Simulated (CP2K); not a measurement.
# MNDO run of C2H4AlN (SMILES C=C=[N][AlH2])

Aim: the vertical ionisation energy of C2H4AlN at MNDO, from 2 runs. 

Program for the calculation: CP2K 2026.2.

1 further run of the same task is left out (set aside as unsound or not needed).

## Step 1: Starting point

C2H4AlN: 8 atoms, total charge 0, spin state singlet. As SMILES, `C=C=[N][AlH2]`. Geometry: a GFN2-xTB relaxation, a rough one for these elements and not checked as a minimum.

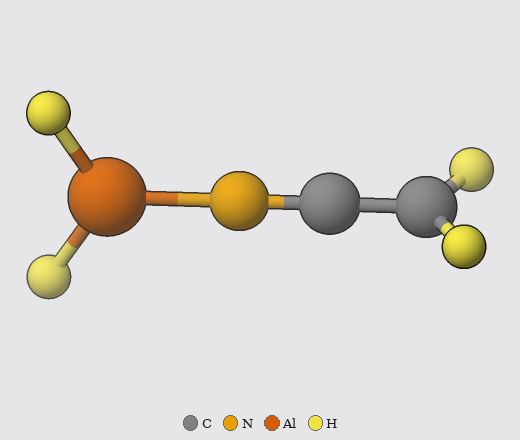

The structure, seen from a chosen angle (carbon grey, nitrogen amber, aluminium orange, hydrogen yellow).

## Step 2: Energy and gradient at MNDO

File molecule.xyz:

```xyz
8

C     -0.204120     2.084090     0.430350
C     -0.080470     0.821130     0.174170
N      0.037810    -0.360140    -0.069350
Al     0.205540    -2.088850    -0.432620
H     -1.064060     2.636500     0.102980
H      0.547760     2.614890     0.982420
H      0.903220    -2.555900    -1.723210
H     -0.345690    -3.151720     0.535260
```

File molecule.inp:

```
&FORCE_EVAL
  METHOD QS
  &DFT
    CHARGE 0
    MULTIPLICITY 1
    # Quickstep
    &QS
      METHOD MNDO
      EPS_DEFAULT 1.0E-10
      &SE
        &COULOMB
          CUTOFF [angstrom] 50
          RC_RANGE [angstrom] 0
        &END
        &EXCHANGE
          CUTOFF [angstrom] 50
          RC_RANGE [angstrom] 0
        &END
      &END
    &END
    &POISSON
      PERIODIC NONE
      POISSON_SOLVER ANALYTIC
    &END
    &SCF
      SCF_GUESS ATOMIC
      EPS_SCF 1.0E-06
      MAX_SCF 40
      &OT ON
        MINIMIZER DIIS
        PRECONDITIONER FULL_ALL
      &END
      &OUTER_SCF
        EPS_SCF 1.0E-06
        MAX_SCF 5
      &END
    &END
    &PRINT
      &MOMENTS
        PERIODIC F
        REFERENCE COM
        MAX_MOMENT 1
      &END
      &MO_CUBES
        NLUMO 1
        NHOMO -1
        WRITE_CUBE F
      &END
      &HIRSHFELD OFF
      &END
    &END
  &END
  &SUBSYS
    &CELL
      ABC [angstrom] 12 15.8 12.7
      PERIODIC NONE
    &END
    &TOPOLOGY
      COORD_FILE_NAME molecule.xyz
      COORD_FILE_FORMAT XYZ
      &CENTER_COORDINATES
      &END
    &END
  &END
  &PRINT
    &FORCES ON
    &END
  &END
&END

&GLOBAL
  PROJECT molecule
  RUN_TYPE ENERGY_FORCE
  PRINT_LEVEL MEDIUM
&END
```

On the command line:

```
$ OMP_NUM_THREADS=1 cp2k.psmp molecule.inp > molecule.out
```

The log of the run:

```text
CP2K| version string:                                       CP2K version 2026.2
[...]
 GLOBAL| Method name                                                        CP2K
[...]
 GLOBAL| Run type                                                   ENERGY_FORCE
[...]
                             - Atoms:                                          8
[...]
                             - Spherical basis functions:                     20
[...]
 Number of electrons:                                                         20
[...]
     1 OT DIIS     0.15E+00    0.0     0.38867786       -16.5262809798 -1.65E+01
[...]
     9 OT DIIS     0.15E+00    0.0     0.00000055       -20.7826535202 -3.64E-10
  *** SCF run converged in     9 steps ***
  Core-core repulsion energy [eV]:                            976.97533922357411
  Core Hamiltonian energy [eV]:                              -880.94483539875114
  Two-electron integral energy [eV]:                        -1323.11053264399334
  Electronic energy [eV]:                                   -1542.50010172074781
  Total energy [eV]:                                         -565.52476249717370
  Atomic reference energy [eV]:                               567.88215265666372
  Heat of formation [kcal/mol]:                                54.36271283851555
[...]
 SE_DIPOLE| Moment [Debye]         -0.13984551       1.43862924       0.29060339
 SE_DIPOLE| Derivative [a.u.]       0.00000000       0.00000000       0.00000000
 *** WARNING in qs_scf_post_se.F:140 :: Printing of MO cube files not ***
 *** implemented for Semi-Empirical method.                           ***
 ENERGY| Total FORCE_EVAL ( QS ) energy [hartree]            -20.782653520253149
 FORCES| Atomic forces [hartree/bohr]
 FORCES|   Atom     x               y               z               |f|
 FORCES|      1 -3.08210980E-03  3.01782211E-02  6.50275861E-03   3.10243501E-02
 FORCES|      2  6.16491909E-03 -6.07913843E-02 -1.27706621E-02   6.24234607E-02
 FORCES|      3  1.30504447E-03 -1.55319988E-02 -3.21646626E-03   1.59151432E-02
 FORCES|      4  1.04290042E-03 -1.12798114E-02 -2.40575803E-03   1.15805638E-02
 FORCES|      5 -7.52551770E-03  8.24817208E-03 -2.06963196E-03   1.13555773E-02
 FORCES|      6  5.99296865E-03  8.15415470E-03  5.28301781E-03   1.14156117E-02
 FORCES|      7 -1.57294686E-02  1.39313933E-02  2.92858725E-02   3.60438931E-02
 FORCES|      8  1.18312634E-02  2.70912533E-02 -2.06091306E-02   3.60368015E-02
 FORCES| Sum    -7.63278329E-17 -6.10622664E-16  1.38777878E-16
 FORCES| Total atomic force                                       6.30829038E-16
[...]
```

Wall time 0.64 s (1 thread of Arm Neoverse V1, shared host).

## Step 3: The doublet cation

molecule.xyz is that of step 2.

File qs.inp:

```
&GLOBAL
   PROJECT qs
   RUN_TYPE ENERGY_FORCE
   PRINT_LEVEL MEDIUM
&END GLOBAL

&FORCE_EVAL
   METHOD Quickstep
   &DFT
      CHARGE 1
      MULTIPLICITY 2
      SPIN_POLARIZED T
      # Quickstep
      &QS
         METHOD MNDO
         EPS_DEFAULT 1.0E-10
         &SE
            &COULOMB
               CUTOFF [angstrom] 50
               RC_RANGE [angstrom] 0
            &END COULOMB
            &EXCHANGE
               CUTOFF [angstrom] 50
               RC_RANGE [angstrom] 0
            &END EXCHANGE
         &END SE
      &END QS
      # no periodic images
      &POISSON
         PERIODIC NONE
         POISSON_SOLVER ANALYTIC
      &END POISSON
      &SCF
         SCF_GUESS ATOMIC
         EPS_SCF 1.0E-06
         MAX_SCF 100
         ADDED_MOS 8
         &DIAGONALIZATION
            ALGORITHM STANDARD
         &END DIAGONALIZATION
         &MIXING
            METHOD DIRECT_P_MIXING
            ALPHA 0.4
         &END MIXING
      &END SCF
      # extra output
      &PRINT
         &MOMENTS
            PERIODIC F
            REFERENCE COM
            MAX_MOMENT 1
         &END MOMENTS
         &MO ON
            ENERGIES T
            OCCUPATION_NUMBERS T
            NDIGITS 6
            &EACH
               QS_SCF 0
            &END EACH
            ADD_LAST NUMERIC
         &END MO
         &HIRSHFELD OFF
         &END HIRSHFELD
      &END PRINT
   &END DFT
   &SUBSYS
      # box in angstrom
      &CELL
         ABC 12 15.8 12.7
         PERIODIC NONE
      &END CELL
      &TOPOLOGY
         COORD_FILE_NAME molecule.xyz
         COORD_FILE_FORMAT XYZ
         &CENTER_COORDINATES
         &END CENTER_COORDINATES
      &END TOPOLOGY
   &END SUBSYS
   # extra output
   &PRINT
      &FORCES ON
      &END FORCES
   &END PRINT
&END FORCE_EVAL
```

On the command line:

```
$ OMP_NUM_THREADS=1 cp2k.psmp -i qs.inp -o qs.out
```

The log of the run:

```text
CP2K| version string:                                       CP2K version 2026.2
[...]
 GLOBAL| Method name                                                        CP2K
[...]
 GLOBAL| Run type                                                   ENERGY_FORCE
[...]
                             - Atoms:                                          8
[...]
                             - Spherical basis functions:                     20
[...]
 Number of electrons:                                                         10
[...]
     1 P_Mix/Diag. 0.40E+00    0.0     0.35971985       -14.5720369894 -1.46E+01
[...]
    23 DIIS/Diag.  0.24E-06    0.0     0.00000051       -20.5129177498 -4.52E-12
  *** SCF run converged in    23 steps ***
  Core-core repulsion energy [eV]:                            976.97533922357411
  Core Hamiltonian energy [eV]:                              -843.65670618454760
  Two-electron integral energy [eV]:                        -1383.00702389562048
  Electronic energy [eV]:                                   -1535.16021813235784
  Total energy [eV]:                                         -558.18487890878373
  Atomic reference energy [eV]:                               567.88215265666372
  Heat of formation [kcal/mol]:                               223.62446281972956
[...]
 SE_DIPOLE| Moment [Debye]          0.33675222      -3.43719011      -0.71452321
 SE_DIPOLE| Derivative [a.u.]       0.00000000       0.00000000       0.00000000
 ENERGY| Total FORCE_EVAL ( QS ) energy [hartree]            -20.512917749837232
 FORCES| Atomic forces [hartree/bohr]
 FORCES|   Atom     x               y               z               |f|
 FORCES|      1 -9.45093164E-03  9.47906592E-02  1.96818345E-02   9.72726261E-02
 FORCES|      2  1.76028295E-02 -1.76402730E-01 -3.63578586E-02   1.80968718E-01
 FORCES|      3 -7.00726101E-03  6.88420104E-02  1.42236605E-02   7.06444380E-02
 FORCES|      4  6.01304102E-03 -6.25182147E-02 -1.30883522E-02   6.41559725E-02
 FORCES|      5 -1.30026592E-02  1.18711061E-02 -4.19271567E-03   1.80989274E-02
 FORCES|      6  1.07934529E-02  1.16241278E-02  8.81147417E-03   1.81455518E-02
 FORCES|      7 -1.58207257E-02  1.95388285E-02  2.95951944E-02   3.88321608E-02
 FORCES|      8  1.08722541E-02  3.22542132E-02 -1.86732371E-02   3.88230597E-02
 FORCES| Sum    -6.93889390E-18 -8.88178420E-16 -4.16333634E-17
 FORCES| Total atomic force                                       8.89180741E-16
[...]
```

Wall time 0.3 s (1 thread of Arm Neoverse V1, shared host).

## Step 4: Summary of results

Level: MNDO.

```
                                                  quantity           value
                             singlet C2H4AlN: total energy    -20.78265 Eh
                            singlet C2H4AlN: dipole moment          1.47 D
singlet C2H4AlN: heat of formation at this unrelaxed shape   54.4 kcal/mol
                 singlet C2H4AlN: largest force on an atom      3.210 eV/Å
                              doublet cation: total energy    -20.51292 Eh
        doublet cation: HOMO energy (highest over α and β)       -15.13 eV
         doublet cation: LUMO energy (lowest over α and β)        -6.84 eV
 doublet cation: heat of formation at this unrelaxed shape  223.6 kcal/mol
                  doublet cation: largest force on an atom      9.306 eV/Å
        vertical ionisation energy (to the doublet cation)        7.340 eV
```

Removing an electron at fixed nuclei costs 7.34 eV (169 kcal/mol). The largest force (singlet C2H4AlN) is 3.21 eV/Å: the shape isn't a stationary point for this species at this level.
